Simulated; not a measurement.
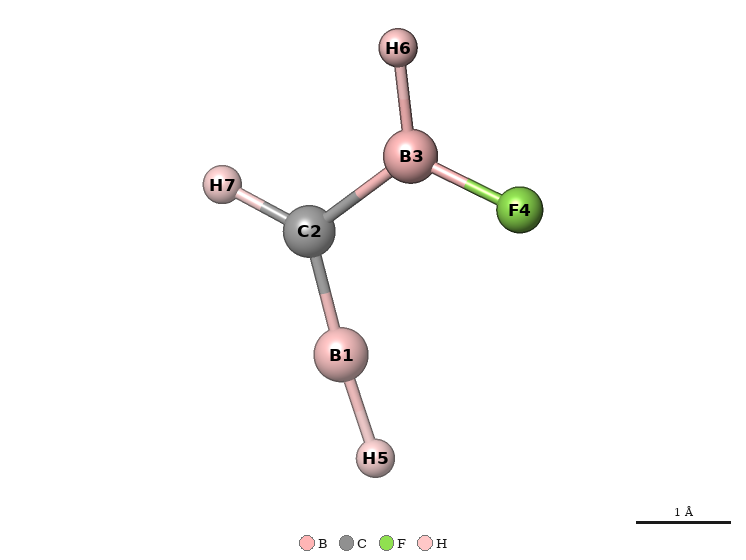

Orthographic view. Distant atoms are faded towards the background colour. The geometry was computed by an optimisation with PBE0-D4/def2-TZVP. No frequency run is at hand to confirm it as a minimum.

Write a Z-matrix (Å, degrees) in the order of the atom numbers, with these reference atoms: 2 to 1; 3 to 2, 1; 4 to 3, 2, 1; 5 to 1, 3, 4; 6 to 3, 4, 2; 7 to 2, 1, 3.

```
B  
C    1   1.378
B    2   1.528   1   114.3
F    3   1.341   2   120.8   1     0.0
H    1   1.175   3   140.9   4     0.0
H    3   1.199   4   116.3   2   180.0
H    2   1.083   1   127.3   3   180.0
```

The PBE0-D4/def2-TZVP run behind this (7 atoms in its input) took 11 s (wall time) on 2 threads of Intel Xeon 6975P-C. The host was shared, so the time is rough. The program was a development build.
